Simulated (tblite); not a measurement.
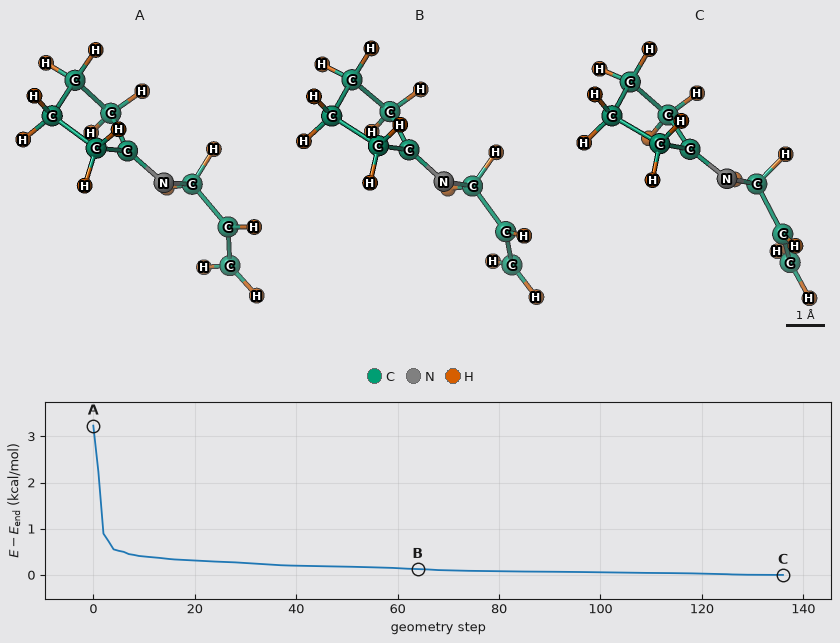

Frames of a relaxation of C₈H₁₃N, marked on the history of the run. The picture is a ball-and-stick view, seen from a free direction.

Theory: GFN2-xTB geometry optimisation, gas phase in tblite 0.8.0. 

Q: Describe the path.

A: The energy falls by 3.23 kcal/mol in 136 geometry steps. The largest move after the best rigid fit is that of an H atom, 0.73 Å. By element the largest moves are H 0.73 Å, C 0.25 Å, N 0.15 Å. Some distances before and after: C–N 1.287 → 1.255 Å, C–C 1.348 → 1.319 Å, C–C 1.481 → 1.499 Å, C–H 1.094 → 1.080 Å. Bond angles that change, for instance: C–C–C 112.3° → 109.0°, C–N–C 118.9° → 122.2°, N–C–C 126.2° → 129.4°. The run took 1 s on 1 thread of Arm Neoverse V1 (shared host). From step 0 to 64: an H atom moves most (0.38 Å), energy −3.10 kcal/mol. From step 64 to 136: H atoms move most (0.36 Å), energy −0.13 kcal/mol.

```
step  E − E(0), kcal/mol
   0                0.00
   1               -1.00
   2               -2.34
   3               -2.50
   4               -2.68
   5               -2.71
   6               -2.73
   7               -2.78
   8               -2.80
   9               -2.82
  10               -2.83
  17               -2.90
  23               -2.94
  30               -2.97
  37               -3.02
  43               -3.04
  50               -3.05
  56               -3.07
  63               -3.10
  70               -3.13
  76               -3.15
  83               -3.16
  90               -3.16
  96               -3.17
 103               -3.18
 109               -3.19
 116               -3.19
 123               -3.21
 129               -3.23
 136               -3.23
```
